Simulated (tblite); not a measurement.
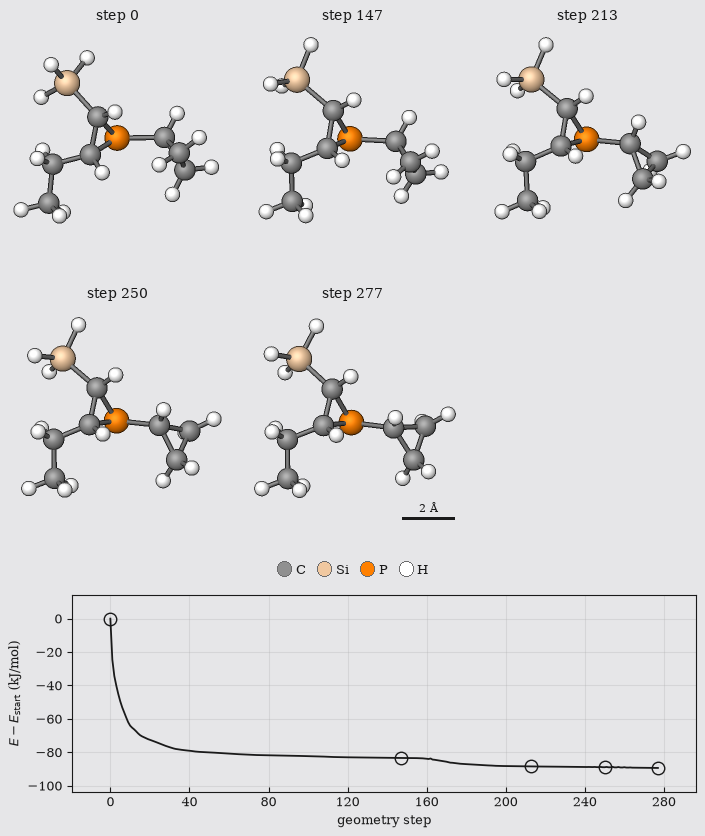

Frames of a relaxation of C₇H₁₅PSi, marked on the history of the run. Style: ball-and-stick. Shown face on.

Theory: GFN2-xTB geometry optimisation, gas phase (tblite 0.8.0). 

Describe the path.

The energy falls by 89.3 kJ/mol in 277 geometry steps. The largest move after the best rigid fit is that of an H atom, 2.53 Å. By element the largest moves are H 2.53 Å, C 1.36 Å, Si 0.57 Å, P 0.28 Å. Some distances before and after: C–Si 1.845 → 1.887 Å, C–H 1.129 → 1.095 Å, H–Si 1.493 → 1.463 Å, C–P 1.819 → 1.848 Å. Among the angles between lasting bonds that change: C–P–C 121.8° → 98.8°, C–P–C 109.9° → 99.9°, Si–C–P 110.6° → 118.5°. Among other motions, torsion angles change about C–P by about 105°, C–Si by about 45°. From step 0 to 147: an H atom moves most (1.00 Å), energy −83.4 kJ/mol. From step 147 to 213: an H atom moves most (1.48 Å), energy −5.07 kJ/mol. From step 213 to 250: an H atom moves most (0.64 Å), energy −0.47 kJ/mol. From step 250 to 277: H atoms move most (0.38 Å), energy −0.43 kJ/mol.

| step | E − E(0), kJ/mol |
| --- | --- |
| 0 | 0.00 |
| 1 | -24.59 |
| 2 | -34.34 |
| 3 | -40.06 |
| 4 | -45.07 |
| 5 | -49.44 |
| 6 | -53.09 |
| 7 | -56.15 |
| 8 | -59.11 |
| 9 | -61.96 |
| 10 | -64.03 |
| 24 | -74.29 |
| 38 | -78.79 |
| 52 | -80.14 |
| 66 | -81.18 |
| 80 | -81.76 |
| 94 | -82.11 |
| 108 | -82.54 |
| 122 | -82.99 |
| 136 | -83.19 |
| 151 | -83.40 |
| 165 | -84.63 |
| 179 | -86.99 |
| 193 | -87.92 |
| 207 | -88.34 |
| 221 | -88.53 |
| 235 | -88.69 |
| 249 | -88.89 |
| 263 | -89.04 |
| 277 | -89.33 |

The GFN2-xTB geometry optimisation behind this (24 atoms in its input) took 2.4 s of wall time on one thread of Arm Neoverse V2, with a peak memory of 0.18 GiB. The host was shared with other jobs, which can slow a run.
